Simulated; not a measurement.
AlPH₅F: molecular dynamics (part 1 of 3)

AlPH₅F, computed with RKS PBE0-D4/def2-SVP.

It belongs to a series of runs on one base structure; here: dynamics from the highest image of the converged band. Figures and captions count atoms from 1; the log counts them from 0 in places.

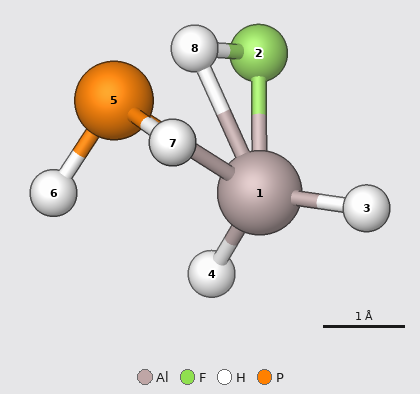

Fig. 1: The structure as given in the input (ball-and-stick view, seen at a tilt; atoms are numbered from 1 in the order of the input). Sticks mark near contacts. Bond lengths as drawn: Al–F 1.89 Å, Al–H 1.58 to 1.97 Å, Al–P 2.55 Å, F–H 1.12 Å and H–P 1.42 Å.

Summary:

```tsv
quantity	value
outcome	finished
mean temperature over the second half	1252 K
trajectory	200 steps, 100 fs
ensemble	nve
temperature in the input	300.0 K
time step	0.5 fs
potential energy (last step)	−18668.2892 eV
mean-field energy (last step)	−18668.2051 eV
largest force (length of the vector) (last step)	1.533 eV/Å
hardware	1 thread of Arm Neoverse V1, 24 GiB of memory available, shared host
wall time	8.8 min
peak memory	0.16 GiB
```

So short a trajectory is not equilibrated.

Input:
```yaml
crystal:
  periodic: [false, false, false]
  atoms:
    - { symbol: Al, position_ang: [0.081931, -0.367168, -0.001723] }
    - { symbol: F, position_ang: [-0.121178, 0.062296, 1.827557] }
    - { symbol: H, position_ang: [1.501356, 0.130887, -0.491457] }
    - { symbol: H, position_ang: [-1.298087, -0.135174, -0.739947] }
    - { symbol: P, position_ang: [0.202298, -2.655215, 1.106228] }
    - { symbol: H, position_ang: [-0.77087, -2.992862, 0.126479] }
    - { symbol: H, position_ang: [1.378836, -2.785761, 0.319284] }
    - { symbol: H, position_ang: [-0.016787, -1.056604, 1.845179] }
basis:
  gaussian: { orbitals: def2-SVP }
hamiltonian:
  xc: pbe0
  dispersion: d4
md:
  timestep: 0.5
  n_steps: 200
  ensemble: nve
  temperature: 300.0
  initial_velocities: maxwell_boltzmann
  seed: 4810
```

Command:
```bash
dft run input.yaml --threads 1 --pin off --max-ram 2048MiB --backend cpu --events-out ev --progress --plain --runs-dir out
```

Log:
```
Engine: dft, aarch64-unknown-linux-gnu
Functional definition: PBE0
  parameter a = 0.25
  parameter kappa = 0.804
  parameter beta = 0.06672455060314922
  exchange = (1 - a)*pbe_x(kappa = kappa, mu = beta*pi^2/3) + a*exact_x
  correlation = pbe_c(beta = beta)
761 factors; integrals over basis functions are off by at most 3.6e-4 eV
mean field evaluation 1: about -18666.3483 eV, gradient 2.4e1 eV
mean field evaluation 2: about -18665.6826 eV, gradient 3.4e1 eV
mean field evaluation 4: about -18667.4322 eV, gradient 6.8e-1 eV
mean field evaluation 8: about -18667.4409 eV, gradient 8.5e-3 eV
mean field -18667.44088633 eV, -686.0157993268 hartree, gradient 8.2e-6 eV, S^2 0.000000; 0 other end points of the search recorded, 0 dependent functions left out
the calculation of the forces begins
reference -18667.44091410 eV, -686.0158003473 hartree; 21, 21 occupied and 54, 54 virtual orbitals, 761 factors
md step     0: t =     0.00 fs  T =   300.0 K  F+E_penalty+E_count = -18667.55874849 eV  E_kin = 0.232668 eV  conserved = -18667.32608050 eV  (23 SCF iters)
these checks for a lower state are left out or cut short: starts, cluster_reference, orbital_swaps, neighbouring_geometries, increment
761 factors; integrals over basis functions are off by at most 3.7e-4 eV
mean field evaluation 16: about -18667.4290 eV, gradient 4.7e-3 eV
mean field -18667.43650575 eV, -686.0156383435 hartree, gradient 7.6e-5 eV, S^2 0.000000; 0 other end points of the search recorded, 0 dependent functions left out
the calculation of the forces begins
reference -18667.43653356 eV, -686.0156393653 hartree; 21, 21 occupied and 54, 54 virtual orbitals, 761 factors
md step     1: t =     0.50 fs  T =   294.4 K  F+E_penalty+E_count = -18667.55437470 eV  E_kin = 0.228342 eV  conserved = -18667.32603266 eV  (24 SCF iters)
[... from here on the SCF iterations and repeated set-up lines of each step are left out, up to the last step ...]
md step     2: t =     1.00 fs  T =   278.3 K  F+E_penalty+E_count = -18667.54177752 eV  E_kin = 0.215864 eV  conserved = -18667.32591303 eV  (24 SCF iters)
md step     3: t =     1.50 fs  T =   254.1 K  F+E_penalty+E_count = -18667.52282168 eV  E_kin = 0.197077 eV  conserved = -18667.32574427 eV  (24 SCF iters)
md step     4: t =     2.00 fs  T =   225.1 K  F+E_penalty+E_count = -18667.50015757 eV  E_kin = 0.174602 eV  conserved = -18667.32555547 eV  (24 SCF iters)
md step     5: t =     2.50 fs  T =   195.2 K  F+E_penalty+E_count = -18667.47674936 eV  E_kin = 0.151369 eV  conserved = -18667.32538007 eV  (27 SCF iters)
md step     6: t =     3.00 fs  T =   167.8 K  F+E_penalty+E_count = -18667.45535520 eV  E_kin = 0.130108 eV  conserved = -18667.32524691 eV  (27 SCF iters)
md step     7: t =     3.50 fs  T =   145.6 K  F+E_penalty+E_count = -18667.43806934 eV  E_kin = 0.112894 eV  conserved = -18667.32517565 eV  (27 SCF iters)
md step     8: t =     4.00 fs  T =   130.0 K  F+E_penalty+E_count = -18667.42601577 eV  E_kin = 0.100844 eV  conserved = -18667.32517142 eV  (27 SCF iters)
md step     9: t =     4.50 fs  T =   121.3 K  F+E_penalty+E_count = -18667.41926226 eV  E_kin = 0.094037 eV  conserved = -18667.32522542 eV  (27 SCF iters)
md step    10: t =     5.00 fs  T =   118.2 K  F+E_penalty+E_count = -18667.41695622 eV  E_kin = 0.091638 eV  conserved = -18667.32531829 eV  (27 SCF iters)
md step    11: t =     5.50 fs  T =   118.9 K  F+E_penalty+E_count = -18667.41762861 eV  E_kin = 0.092203 eV  conserved = -18667.32542592 eV  (27 SCF iters)
md step    12: t =     6.00 fs  T =   121.3 K  F+E_penalty+E_count = -18667.41957833 eV  E_kin = 0.094054 eV  conserved = -18667.32552440 eV  (27 SCF iters)
md step    13: t =     6.50 fs  T =   123.3 K  F+E_penalty+E_count = -18667.42125482 eV  E_kin = 0.095661 eV  conserved = -18667.32559355 eV  (28 SCF iters)
md step    14: t =     7.00 fs  T =   123.7 K  F+E_penalty+E_count = -18667.42158173 eV  E_kin = 0.095963 eV  conserved = -18667.32561917 eV  (28 SCF iters)
md step    15: t =     7.50 fs  T =   122.0 K  F+E_penalty+E_count = -18667.42018645 eV  E_kin = 0.094592 eV  conserved = -18667.32559410 eV  (28 SCF iters)
md step    16: t =     8.00 fs  T =   118.6 K  F+E_penalty+E_count = -18667.41750960 eV  E_kin = 0.091989 eV  conserved = -18667.32552041 eV  (28 SCF iters)
md step    17: t =     8.50 fs  T =   115.2 K  F+E_penalty+E_count = -18667.41476158 eV  E_kin = 0.089350 eV  conserved = -18667.32541171 eV  (24 SCF iters)
md step    18: t =     9.00 fs  T =   114.0 K  F+E_penalty+E_count = -18667.41369603 eV  E_kin = 0.088403 eV  conserved = -18667.32529340 eV  (28 SCF iters)
md step    19: t =     9.50 fs  T =   117.3 K  F+E_penalty+E_count = -18667.41620342 eV  E_kin = 0.091005 eV  conserved = -18667.32519815 eV  (28 SCF iters)
md step    20: t =    10.00 fs  T =   127.2 K  F+E_penalty+E_count = -18667.42379581 eV  E_kin = 0.098638 eV  conserved = -18667.32515743 eV  (28 SCF iters)
md step    21: t =    10.50 fs  T =   144.3 K  F+E_penalty+E_count = -18667.43712184 eV  E_kin = 0.111932 eV  conserved = -18667.32518974 eV  (28 SCF iters)
md step    22: t =    11.00 fs  T =   168.1 K  F+E_penalty+E_count = -18667.45568191 eV  E_kin = 0.130389 eV  conserved = -18667.32529338 eV  (29 SCF iters)
md step    23: t =    11.50 fs  T =   196.5 K  F+E_penalty+E_count = -18667.47785803 eV  E_kin = 0.152412 eV  conserved = -18667.32544607 eV  (27 SCF iters)
md step    24: t =    12.00 fs  T =   226.5 K  F+E_penalty+E_count = -18667.50125989 eV  E_kin = 0.175648 eV  conserved = -18667.32561199 eV  (27 SCF iters)
md step    25: t =    12.50 fs  T =   254.7 K  F+E_penalty+E_count = -18667.52327427 eV  E_kin = 0.197520 eV  conserved = -18667.32575459 eV  (27 SCF iters)
md step    26: t =    13.00 fs  T =   278.2 K  F+E_penalty+E_count = -18667.54164124 eV  E_kin = 0.215796 eV  conserved = -18667.32584534 eV  (27 SCF iters)
md step    27: t =    13.50 fs  T =   295.3 K  F+E_penalty+E_count = -18667.55490814 eV  E_kin = 0.229039 eV  conserved = -18667.32586926 eV  (27 SCF iters)
md step    28: t =    14.00 fs  T =   305.4 K  F+E_penalty+E_count = -18667.56267360 eV  E_kin = 0.236847 eV  conserved = -18667.32582622 eV  (27 SCF iters)
md step    29: t =    14.50 fs  T =   309.3 K  F+E_penalty+E_count = -18667.56559948 eV  E_kin = 0.239871 eV  conserved = -18667.32572828 eV  (26 SCF iters)
md step    30: t =    15.00 fs  T =   309.0 K  F+E_penalty+E_count = -18667.56521757 eV  E_kin = 0.239620 eV  conserved = -18667.32559772 eV  (27 SCF iters)
md step    31: t =    15.50 fs  T =   307.0 K  F+E_penalty+E_count = -18667.56357670 eV  E_kin = 0.238113 eV  conserved = -18667.32546323 eV  (27 SCF iters)
md step    32: t =    16.00 fs  T =   306.2 K  F+E_penalty+E_count = -18667.56279860 eV  E_kin = 0.237446 eV  conserved = -18667.32535287 eV  (27 SCF iters)
md step    33: t =    16.50 fs  T =   308.6 K  F+E_penalty+E_count = -18667.56463756 eV  E_kin = 0.239349 eV  conserved = -18667.32528812 eV  (27 SCF iters)
md step    34: t =    17.00 fs  T =   315.7 K  F+E_penalty+E_count = -18667.57014272 eV  E_kin = 0.244865 eV  conserved = -18667.32527813 eV  (27 SCF iters)
md step    35: t =    17.50 fs  T =   327.7 K  F+E_penalty+E_count = -18667.57950641 eV  E_kin = 0.254187 eV  conserved = -18667.32531906 eV  (24 SCF iters)
md step    36: t =    18.00 fs  T =   343.9 K  F+E_penalty+E_count = -18667.59212381 eV  E_kin = 0.266729 eV  conserved = -18667.32539523 eV  (27 SCF iters)
md step    37: t =    18.50 fs  T =   362.8 K  F+E_penalty+E_count = -18667.60683296 eV  E_kin = 0.281348 eV  conserved = -18667.32548512 eV  (27 SCF iters)
md step    38: t =    19.00 fs  T =   382.5 K  F+E_penalty+E_count = -18667.62225246 eV  E_kin = 0.296686 eV  conserved = -18667.32556655 eV  (27 SCF iters)
md step    39: t =    19.50 fs  T =   401.7 K  F+E_penalty+E_count = -18667.63713146 eV  E_kin = 0.311510 eV  conserved = -18667.32562103 eV  (27 SCF iters, 3 dispersion substeps)
md step    40: t =    20.00 fs  T =   419.1 K  F+E_penalty+E_count = -18667.65064663 eV  E_kin = 0.325011 eV  conserved = -18667.32563530 eV  (28 SCF iters, 3 dispersion substeps)
md step    41: t =    20.50 fs  T =   434.5 K  F+E_penalty+E_count = -18667.66261365 eV  E_kin = 0.337011 eV  conserved = -18667.32560253 eV  (27 SCF iters, 3 dispersion substeps)
md step    42: t =    21.00 fs  T =   448.8 K  F+E_penalty+E_count = -18667.67359338 eV  E_kin = 0.348070 eV  conserved = -18667.32552356 eV  (27 SCF iters, 3 dispersion substeps)
md step    43: t =    21.50 fs  T =   463.5 K  F+E_penalty+E_count = -18667.68487032 eV  E_kin = 0.359461 eV  conserved = -18667.32540903 eV  (26 SCF iters, 3 dispersion substeps)
md step    44: t =    22.00 fs  T =   480.9 K  F+E_penalty+E_count = -18667.69827319 eV  E_kin = 0.372992 eV  conserved = -18667.32528085 eV  (27 SCF iters, 3 dispersion substeps)
md step    45: t =    22.50 fs  T =   503.7 K  F+E_penalty+E_count = -18667.71582293 eV  E_kin = 0.390652 eV  conserved = -18667.32517046 eV  (27 SCF iters, 3 dispersion substeps)
md step    46: t =    23.00 fs  T =   534.0 K  F+E_penalty+E_count = -18667.73924389 eV  E_kin = 0.414133 eV  conserved = -18667.32511119 eV  (26 SCF iters, 3 dispersion substeps)
md step    47: t =    23.50 fs  T =   572.9 K  F+E_penalty+E_count = -18667.76945151 eV  E_kin = 0.444323 eV  conserved = -18667.32512806 eV  (27 SCF iters, 3 dispersion substeps)
md step    48: t =    24.00 fs  T =   620.1 K  F+E_penalty+E_count = -18667.80617844 eV  E_kin = 0.480951 eV  conserved = -18667.32522744 eV  (27 SCF iters, 3 dispersion substeps)
md step    49: t =    24.50 fs  T =   673.7 K  F+E_penalty+E_count = -18667.84788741 eV  E_kin = 0.522494 eV  conserved = -18667.32539331 eV  (27 SCF iters, 3 dispersion substeps)
md step    50: t =    25.00 fs  T =   730.4 K  F+E_penalty+E_count = -18667.89202347 eV  E_kin = 0.566431 eV  conserved = -18667.32559225 eV  (27 SCF iters, 3 dispersion substeps)
md step    51: t =    25.50 fs  T =   786.2 K  F+E_penalty+E_count = -18667.93553104 eV  E_kin = 0.609747 eV  conserved = -18667.32578411 eV  (27 SCF iters, 3 dispersion substeps)
md step    52: t =    26.00 fs  T =   837.5 K  F+E_penalty+E_count = -18667.97547325 eV  E_kin = 0.649539 eV  conserved = -18667.32593387 eV  (27 SCF iters, 3 dispersion substeps)
md step    53: t =    26.50 fs  T =   881.4 K  F+E_penalty+E_count = -18668.00957841 eV  E_kin = 0.683560 eV  conserved = -18667.32601880 eV  (23 SCF iters, 3 dispersion substeps)
md step    54: t =    27.00 fs  T =   916.2 K  F+E_penalty+E_count = -18668.03659631 eV  E_kin = 0.710565 eV  conserved = -18667.32603082 eV  (27 SCF iters, 3 dispersion substeps)
md step    55: t =    27.50 fs  T =   941.8 K  F+E_penalty+E_count = -18668.05642379 eV  E_kin = 0.730447 eV  conserved = -18667.32597633 eV  (27 SCF iters, 3 dispersion substeps)
md step    56: t =    28.00 fs  T =   959.5 K  F+E_penalty+E_count = -18668.07001101 eV  E_kin = 0.744140 eV  conserved = -18667.32587129 eV  (27 SCF iters, 3 dispersion substeps)
md step    57: t =    28.50 fs  T =   971.4 K  F+E_penalty+E_count = -18668.07909920 eV  E_kin = 0.753359 eV  conserved = -18667.32574045 eV  (27 SCF iters, 3 dispersion substeps)
md step    58: t =    29.00 fs  T =   980.2 K  F+E_penalty+E_count = -18668.08583572 eV  E_kin = 0.760224 eV  conserved = -18667.32561122 eV  (27 SCF iters, 3 dispersion substeps)
md step    59: t =    29.50 fs  T =   988.7 K  F+E_penalty+E_count = -18668.09233992 eV  E_kin = 0.766831 eV  conserved = -18667.32550899 eV  (27 SCF iters, 3 dispersion substeps)
md step    60: t =    30.00 fs  T =   999.1 K  F+E_penalty+E_count = -18668.10029934 eV  E_kin = 0.774847 eV  conserved = -18667.32545263 eV  (27 SCF iters, 3 dispersion substeps)
md step    61: t =    30.50 fs  T =  1012.5 K  F+E_penalty+E_count = -18668.11067691 eV  E_kin = 0.785228 eV  conserved = -18667.32544877 eV  (28 SCF iters, 3 dispersion substeps)
md step    62: t =    31.00 fs  T =  1029.1 K  F+E_penalty+E_count = -18668.12359709 eV  E_kin = 0.798104 eV  conserved = -18667.32549262 eV  (28 SCF iters, 3 dispersion substeps)
md step    63: t =    31.50 fs  T =  1048.1 K  F+E_penalty+E_count = -18668.13841897 eV  E_kin = 0.812850 eV  conserved = -18667.32556923 eV  (27 SCF iters, 3 dispersion substeps)
md step    64: t =    32.00 fs  T =  1068.0 K  F+E_penalty+E_count = -18668.15396172 eV  E_kin = 0.828303 eV  conserved = -18667.32565869 eV  (27 SCF iters, 3 dispersion substeps)
md step    65: t =    32.50 fs  T =  1087.0 K  F+E_penalty+E_count = -18668.16880691 eV  E_kin = 0.843063 eV  conserved = -18667.32574354 eV  (27 SCF iters, 3 dispersion substeps)
md step    66: t =    33.00 fs  T =  1103.4 K  F+E_penalty+E_count = -18668.18159115 eV  E_kin = 0.855783 eV  conserved = -18667.32580838 eV  (27 SCF iters, 3 dispersion substeps)
md step    67: t =    33.50 fs  T =  1115.8 K  F+E_penalty+E_count = -18668.19124848 eV  E_kin = 0.865405 eV  conserved = -18667.32584315 eV  (27 SCF iters, 3 dispersion substeps)
md step    68: t =    34.00 fs  T =  1123.5 K  F+E_penalty+E_count = -18668.19717536 eV  E_kin = 0.871333 eV  conserved = -18667.32584205 eV  (27 SCF iters, 3 dispersion substeps)
md step    69: t =    34.50 fs  T =  1126.3 K  F+E_penalty+E_count = -18668.19932760 eV  E_kin = 0.873524 eV  conserved = -18667.32580325 eV  (27 SCF iters, 3 dispersion substeps)
md step    70: t =    35.00 fs  T =  1125.0 K  F+E_penalty+E_count = -18668.19825689 eV  E_kin = 0.872529 eV  conserved = -18667.32572826 eV  (24 SCF iters, 3 dispersion substeps)
md step    71: t =    35.50 fs  T =  1121.1 K  F+E_penalty+E_count = -18668.19508792 eV  E_kin = 0.869465 eV  conserved = -18667.32562297 eV  (27 SCF iters, 3 dispersion substeps)
md step    72: t =    36.00 fs  T =  1116.5 K  F+E_penalty+E_count = -18668.19142334 eV  E_kin = 0.865924 eV  conserved = -18667.32549885 eV  (27 SCF iters, 3 dispersion substeps)
md step    73: t =    36.50 fs  T =  1113.8 K  F+E_penalty+E_count = -18668.18916153 eV  E_kin = 0.863788 eV  conserved = -18667.32537318 eV  (27 SCF iters, 3 dispersion substeps)
md step    74: t =    37.00 fs  T =  1115.3 K  F+E_penalty+E_count = -18668.19022569 eV  E_kin = 0.864958 eV  conserved = -18667.32526723 eV  (27 SCF iters, 3 dispersion substeps)
md step    75: t =    37.50 fs  T =  1123.1 K  F+E_penalty+E_count = -18668.19623408 eV  E_kin = 0.871032 eV  conserved = -18667.32520184 eV  (27 SCF iters, 3 dispersion substeps)
md step    76: t =    38.00 fs  T =  1138.5 K  F+E_penalty+E_count = -18668.20818059 eV  E_kin = 0.882990 eV  conserved = -18667.32519095 eV  (27 SCF iters, 3 dispersion substeps)
md step    77: t =    38.50 fs  T =  1161.7 K  F+E_penalty+E_count = -18668.22621830 eV  E_kin = 0.900981 eV  conserved = -18667.32523727 eV  (27 SCF iters, 3 dispersion substeps)
md step    78: t =    39.00 fs  T =  1191.8 K  F+E_penalty+E_count = -18668.24961485 eV  E_kin = 0.924284 eV  conserved = -18667.32533091 eV  (27 SCF iters, 3 dispersion substeps)
md step    79: t =    39.50 fs  T =  1226.8 K  F+E_penalty+E_count = -18668.27689736 eV  E_kin = 0.951445 eV  conserved = -18667.32545284 eV  (27 SCF iters, 3 dispersion substeps)
md step    80: t =    40.00 fs  T =  1264.3 K  F+E_penalty+E_count = -18668.30613909 eV  E_kin = 0.980559 eV  conserved = -18667.32558015 eV  (27 SCF iters, 3 dispersion substeps)
md step    81: t =    40.50 fs  T =  1301.8 K  F+E_penalty+E_count = -18668.33530696 eV  E_kin = 1.009615 eV  conserved = -18667.32569223 eV  (27 SCF iters, 3 dispersion substeps)
md step    82: t =    41.00 fs  T =  1336.9 K  F+E_penalty+E_count = -18668.36258242 eV  E_kin = 1.036808 eV  conserved = -18667.32577437 eV  (27 SCF iters, 3 dispersion substeps)
md step    83: t =    41.50 fs  T =  1367.8 K  F+E_penalty+E_count = -18668.38659555 eV  E_kin = 1.060776 eV  conserved = -18667.32581918 eV  (26 SCF iters, 3 dispersion substeps)
md step    84: t =    42.00 fs  T =  1393.5 K  F+E_penalty+E_count = -18668.40654588 eV  E_kin = 1.080719 eV  conserved = -18667.32582652 eV  (27 SCF iters, 3 dispersion substeps)
md step    85: t =    42.50 fs  T =  1413.7 K  F+E_penalty+E_count = -18668.42221074 eV  E_kin = 1.096409 eV  conserved = -18667.32580207 eV  (27 SCF iters, 3 dispersion substeps)
md step    86: t =    43.00 fs  T =  1428.8 K  F+E_penalty+E_count = -18668.43386057 eV  E_kin = 1.108105 eV  conserved = -18667.32575576 eV  (27 SCF iters, 3 dispersion substeps)
md step    87: t =    43.50 fs  T =  1439.5 K  F+E_penalty+E_count = -18668.44210783 eV  E_kin = 1.116408 eV  conserved = -18667.32569970 eV  (28 SCF iters, 3 dispersion substeps)
```
